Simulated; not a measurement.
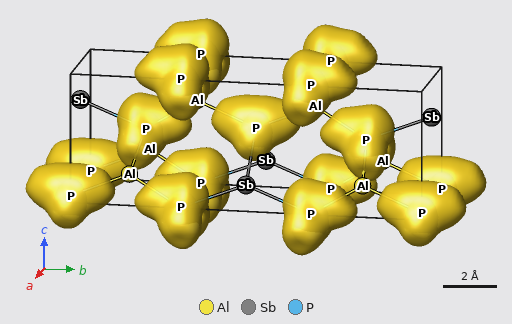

Figure 1: Al2SbP3. Isosurface of the ELF at 0.7 (yellow), seen slightly off an axis. Only the valence region is drawn (cores and ρ < 0.01 e/Å³ removed). Sticks mark near contacts.

Space group Imm2; a cell that goes back to a database of computed crystals (as listed there, or changed since), not necessarily the ambient phase; started from the Cu2GeS3-44 prototype, which need not be the ambient phase.

The calculation used DFT, r2SCAN+rVV10, plane waves, PAW.

Q: What do the ELF domains correspond to?

A: The surface consists of six regions on P in which the atom's valence shell and bonds are merged, counted in one cell of 12 atoms. Any copies at cell faces, edges or corners count once.

Values along some short contacts:
Al–P (2.34 Å): the ELF peaks at about 0.95 between the atoms (a covalent bond). Sb–P (2.61 Å): the ELF peaks at about 0.85 in the valence shell of P, 0.9 Å from its nucleus, and is about 0.70 at the midpoint.

Cost: the r2SCAN+rVV10 single point behind this (6 atoms in its input) took 87 s of wall time on 2 threads of Arm Neoverse V2, with a peak memory of 1.1 GiB. The host was shared with other jobs. The program was a development build.
